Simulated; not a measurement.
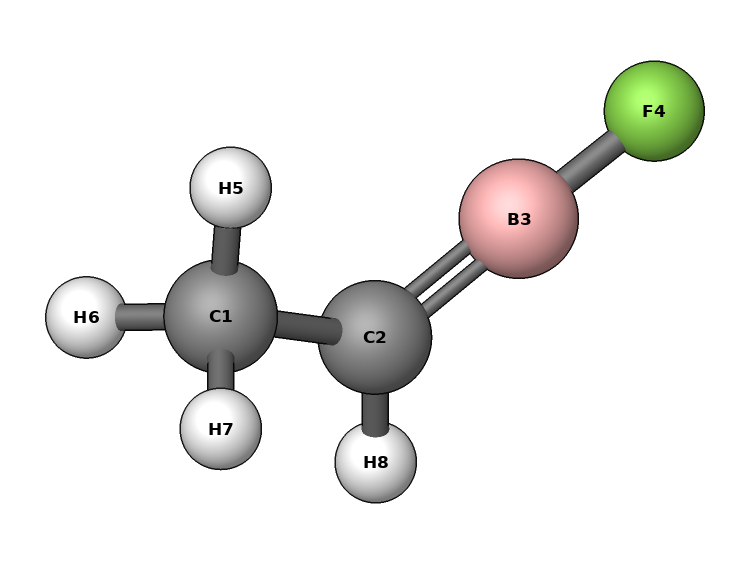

The questions are on Mulliken charges. The computed structure is the end point of a PBE0-D4/def2-TZVP optimisation. No frequency run is at hand to confirm it as a minimum. Method: RKS PBE0-D4/def2-TZVP.

> Which atom carries the highest charge (most positive or least negative)?

B3 (0.16 e).

> And the lowest?

C1 (−0.33 e).

List the Mulliken charges.

```json
{"atom": "C1", "value (e)": "−0.33"}
{"atom": "C2", "value (e)": "−0.14"}
{"atom": "B3", "value (e)": "0.16"}
{"atom": "F4", "value (e)": "−0.20"}
{"atom": "H5", "value (e)": "0.12"}
{"atom": "H6", "value (e)": "0.13"}
{"atom": "H7", "value (e)": "0.13"}
{"atom": "H8", "value (e)": "0.13"}
```

Mulliken values depend strongly on the basis set and can even reverse the polarity of a bond.

Time and hardware: the PBE0-D4/def2-TZVP relaxation behind this (8 atoms in its input) took 16 s of wall time on 2 threads of Arm Neoverse V2. The host was shared, and the program was a development build.
